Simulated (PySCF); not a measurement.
C2H12N2Si3 (SMILES C=N[SiH2]N[SiH2]C[SiH3])

```
atom    x (Å)    y (Å)    z (Å)
   C   3.8664   0.6925   1.0194
   N   2.6291   0.6441   0.8964
  Si   1.5825   0.1386  -0.3823
   N   0.4674  -0.8860   0.4438
  Si  -0.9697  -1.5949  -0.2064
   C  -2.1708  -0.2782  -0.8628
  Si  -2.6591   1.0634   0.3847
   H   4.2981   1.0858   1.9380
   H   4.5869   0.3632   0.2633
   H   1.0107   1.3968  -0.8736
   H   2.1569  -0.6333  -1.4888
   H   0.5201  -0.8381   1.4475
   H  -0.5617  -2.4781  -1.3063
   H  -1.5683  -2.3595   0.8921
   H  -1.7165   0.2028  -1.7299
   H  -3.0710  -0.7730  -1.2273
   H  -3.6316   1.9738  -0.2363
   H  -3.2895   0.4519   1.5592
   H  -1.4897   1.8375   0.8015
```

Geometry: GFN2-xTB.

Level of theory: CAM-B3LYP/def2-SVPD, SCF density, gas phase in PySCF.

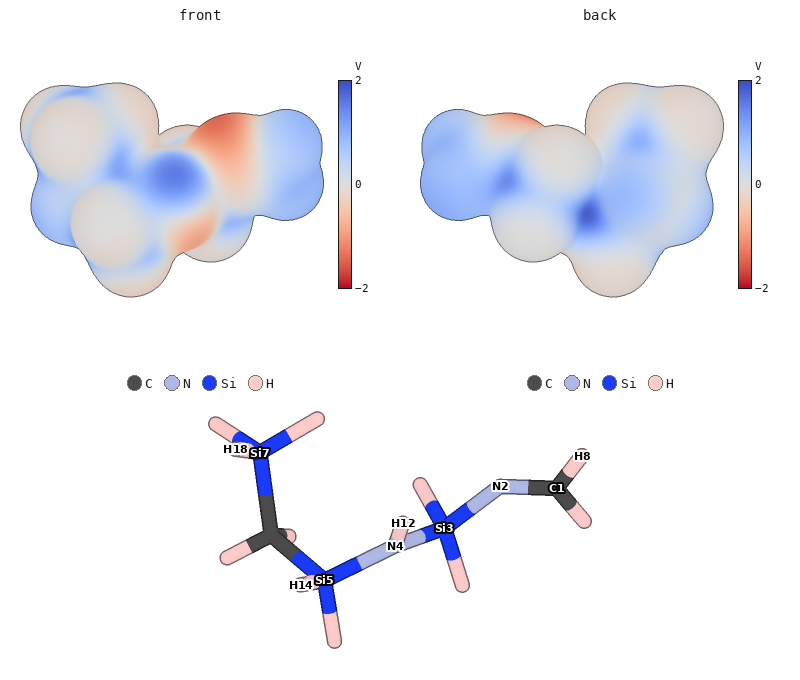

Figure 1. The electrostatic potential painted on the density surface at 0.002 e/bohr³, seen from the front and from behind; red is negative and blue positive. The bare structure is drawn below in the same view.

**Describe the electrostatic potential map.**

The most negative region (about −1.3 V) lies over N2, the most positive (about +1.6 V) over Si3 and Si5. N2 is a likely acceptor of a hydrogen bond.

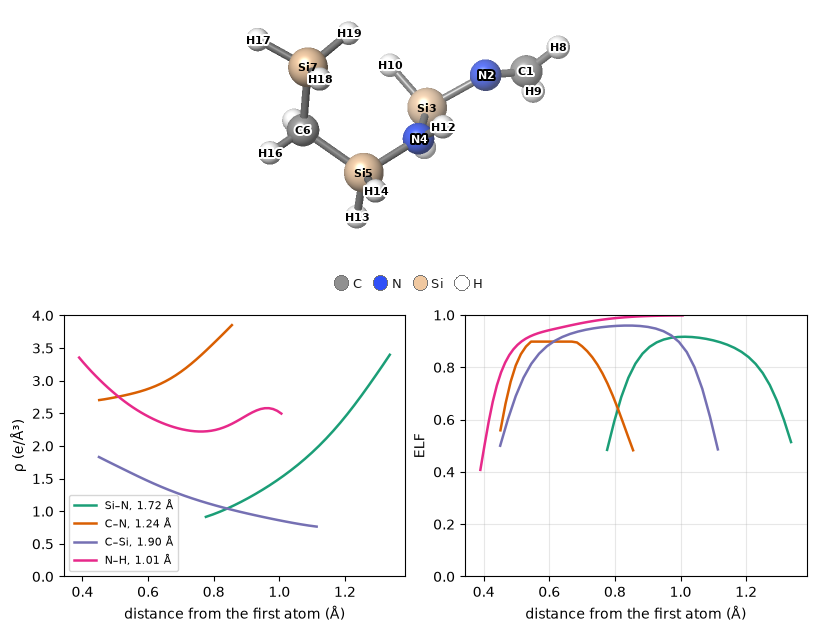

Figure 2. Total electron density and electron localisation function along straight lines between neighbouring atoms. The curves leave out the atomic cores. The structure is drawn too.

**Compare the contacts.**

Si–N (1.72 Å): ρ is about 1.1 e/Å³ halfway; the ELF peaks at about 0.90 between the atoms; a shared but strongly polarised pair.
C–N (1.24 Å): the density is about 2.9 e/Å³ at the midpoint; the ELF peaks at about 0.90 between the atoms (a multiple bond).
C–Si (1.90 Å): the density is about 0.91 e/Å³ at the midpoint; the ELF peaks at about 0.95 between the atoms; a covalent bond.
N–H (1.01 Å): ρ at the midpoint is about 2.8 e/Å³; the ELF climbs to about 1 towards the hydrogen, as it does in any bond to H (a covalent bond by its length).

The TDDFT CAM-B3LYP/def2-SVPD run behind this (19 atoms in its input) took 91 s on one thread of Arm Neoverse V1, with a peak memory of 1.1 GiB. The host was shared with other jobs.
